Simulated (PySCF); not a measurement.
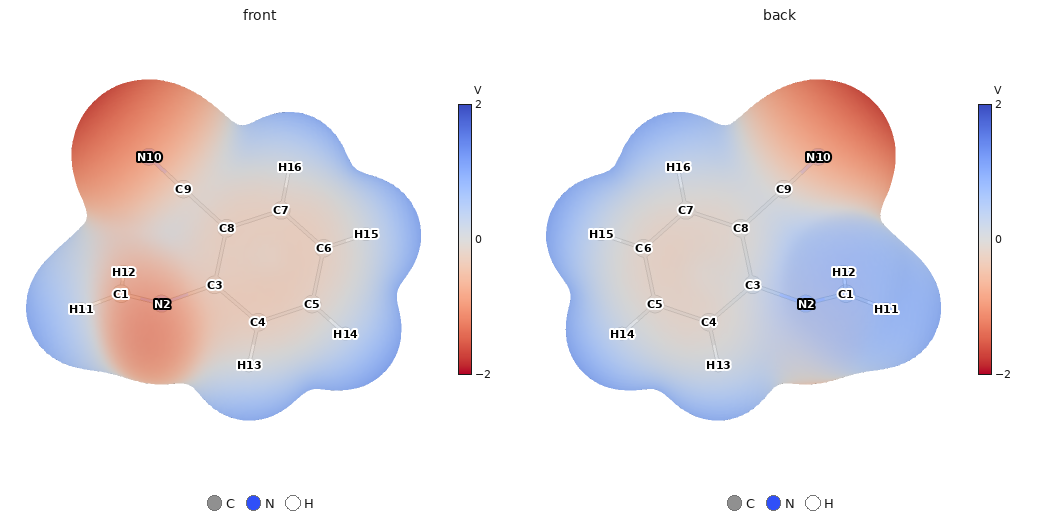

Figure 1: C$_{8}$H$_{6}$N$_{2}$. The molecular electrostatic potential painted on the density surface at 0.001 e/bohr³, seen from the front and from behind; red is negative and blue positive.

Geometry: GFN2-xTB.

Theory: PBE0/pcSseg-1, SCF density, gas phase, non-relativistic in PySCF.

```csv
atom,x (Å),y (Å),z (Å)
C,-2.7260,-0.2380,-0.4176
N,-1.7798,-0.8164,0.1658
C,-0.4487,-0.4936,0.0517
C,0.4764,-1.5064,-0.2057
C,1.8278,-1.2310,-0.2350
C,2.2937,0.0528,0.0227
C,1.3992,1.0649,0.3026
C,0.0277,0.8076,0.3083
C,-0.8744,1.8545,0.5938
N,-1.5960,2.7178,0.8198
H,-3.7339,-0.5496,-0.1834
H,-2.6071,0.5475,-1.1675
H,0.1074,-2.5022,-0.3969
H,2.5286,-2.0234,-0.4509
H,3.3531,0.2579,0.0116
H,1.7443,2.0665,0.5142
```

> Which sites attract a positive test charge, and which a negative one?

A positive charge is drawn to the negative regions and a negative charge to the positive ones. The most negative region (about −1.6 V) lies over N10, the most positive (about +1.0 V) over H14 and H15. N10 is a likely acceptor of a hydrogen bond.

A run of the PBE0/pcSseg-1 NMR shielding calculation behind this (16 atoms in its input) took 40 s of wall time on one thread of Arm Neoverse V1, with a peak memory of 0.87 GiB. The host was shared with other jobs.
